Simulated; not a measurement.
# CBCl2: one change and its effect

System: CBCl2, multiplicity 2, SMILES [B]=C(Cl)Cl.
Method of the first run: UKS PBE-D4/def2-TZVP.

Text and figures count atoms from 1; the logs count them from 0 in places.

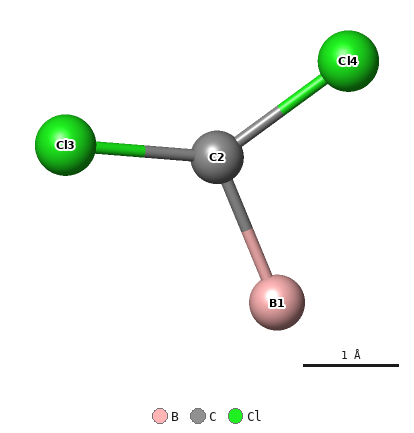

The structure as given in the input (ball-and-stick view, seen at a tilt; atoms are numbered from 1 in the order of the input).

### Input, the first run
```yaml
crystal:
  periodic: [false, false, false]
  atoms:
    - { symbol: B, position_ang: [-0.785691, 0.321386, 1.12094] }
    - { symbol: C, position_ang: [0.240242, 0.037055, -0.189007] }
    - { symbol: Cl, position_ang: [1.389839, -1.236729, -0.091748] }
    - { symbol: Cl, position_ang: [-0.547511, 0.791793, -1.516736] }
magnetization:
  spin_polarized: true
  initial_magnetization: 1
basis:
  gaussian: { orbitals: def2-TZVP }
hamiltonian:
  xc: pbe
  dispersion: d4
output:
  forces: true
```

Launched with:
```bash
dft run input.yaml --threads 1 --pin off --max-ram 2560MiB --backend cpu --events-out ev --progress --plain --runs-dir out
```

Hardware: 1 thread of Arm Neoverse N1, 98 GiB of memory available, shared host.

### Output (the first run)
```
Engine: dft, aarch64-unknown-linux-gnu
Functional definition: PBE
  parameter kappa = 0.804
  parameter beta = 0.06672455060314922
  exchange = pbe_x(kappa = kappa, mu = beta*pi^2/3)
  correlation = pbe_c(beta = beta)
861 factors; their error is unknown
mean field evaluation 1: about -26737.5311 eV, gradient 3.1e1 eV
mean field evaluation 2: about -26721.3668 eV, gradient 6.0e1 eV
mean field evaluation 4: about -26740.9334 eV, gradient 1.3e1 eV
mean field evaluation 8: about -26742.2301 eV, gradient 1.2e-1 eV
mean field evaluation 16: about -26742.2233 eV, gradient 4.0e-3 eV
mean field evaluation 32: about -26742.2233 eV, gradient 6.3e-5 eV
mean field -26742.22329083 eV, -982.7585794081 hartree, gradient 1.8e-5 eV, S^2 0.778898; 5 other end points of the search recorded, 0 dependent functions left out
the calculation of the forces begins
reference -26742.22332515 eV, -982.7585806694 hartree; 23, 22 occupied and 113, 114 virtual orbitals, 861 factors
Total energy: -26742.34929835 eV, -982.7632100989 hartree
Atom 0 at    -0.785691     0.321386     1.120940 Å, force     1.605815    -0.393232    -1.817814 eV/Å
Atom 1 at     0.240242     0.037055    -0.189007 Å, force    -1.928914     0.498507     3.239149 eV/Å
Atom 2 at     1.389839    -1.236729    -0.091748 Å, force    -0.208512     0.328824    -0.829586 eV/Å
Atom 3 at    -0.547511     0.791793    -1.516736 Å, force     0.531610    -0.434100    -0.591750 eV/Å
Dipole moment:     0.229917    -0.067773    -0.293010 e Å
```

The input of the second run differs as follows (lines with − go, lines with + come):
```diff
-    - { symbol: Cl, position_ang: [-0.547511, 0.791793, -1.516736] }
+    - { symbol: Cl, position_ang: [-0.062687, 0.578312, -1.791605] }
```

Predict how the results change.

With the same method and basis, the second run lies 4.5 kcal/mol lower. The largest force goes from 3.803 to 2.273 eV/Å.

### Output (the second run)
```
Engine: dft, aarch64-unknown-linux-gnu
Functional definition: PBE
  parameter kappa = 0.804
  parameter beta = 0.06672455060314922
  exchange = pbe_x(kappa = kappa, mu = beta*pi^2/3)
  correlation = pbe_c(beta = beta)
861 factors; their error is unknown
mean field evaluation 1: about -26738.1742 eV, gradient 2.9e1 eV
mean field evaluation 2: about -26723.5856 eV, gradient 5.7e1 eV
mean field evaluation 4: about -26741.3891 eV, gradient 1.1e1 eV
mean field evaluation 8: about -26742.4235 eV, gradient 1.6e-1 eV
mean field evaluation 16: about -26742.4165 eV, gradient 1.9e-3 eV
mean field evaluation 32: about -26742.4165 eV, gradient 2.8e-5 eV
mean field -26742.41654730 eV, -982.7656814523 hartree, gradient 1.3e-5 eV, S^2 0.772651; 5 other end points of the search recorded, 0 dependent functions left out
the calculation of the forces begins
reference -26742.41658175 eV, -982.7656827184 hartree; 23, 22 occupied and 113, 114 virtual orbitals, 861 factors
Total energy: -26742.54328546 eV, -982.7703389936 hartree
Atom 0 at    -0.785691     0.321386     1.120940 Å, force     1.361104    -0.362654    -1.783731 eV/Å
Atom 1 at     0.240242     0.037055    -0.189007 Å, force    -1.123026     0.175226     1.274340 eV/Å
Atom 2 at     1.389839    -1.236729    -0.091748 Å, force    -0.027057    -0.005527     0.304878 eV/Å
Atom 3 at    -0.062687     0.578312    -1.791605 Å, force    -0.211020     0.192955     0.204513 eV/Å
Dipole moment:     0.223189    -0.053944    -0.284617 e Å
```

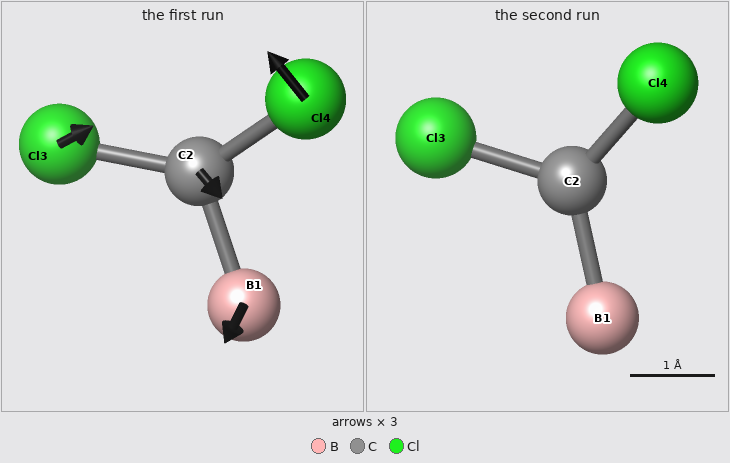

The two input geometries at one scale (ball-and-stick view, seen at a tilt). The black arrows on the first give the shifts of the atoms after the best rigid fit, magnified 3 times. Cl4 moves most after the best rigid fit: 0.25 Å. By element the largest moves are Cl 0.25 Å, B 0.19 Å, C 0.15 Å.

### The two runs side by side

| quantity | the first run | the second run |
| --- | --- | --- |
| outcome | converged | converged |
| total energy (hartree) | −982.763210 | −982.770339 |
| ⟨S²⟩ | 0.779 | 0.773 |
| largest force (eV/Å) | 3.803 | 2.273 |
| basis functions | 136 | 136 |
| wall time (shared host) | 17 s | 24 s |
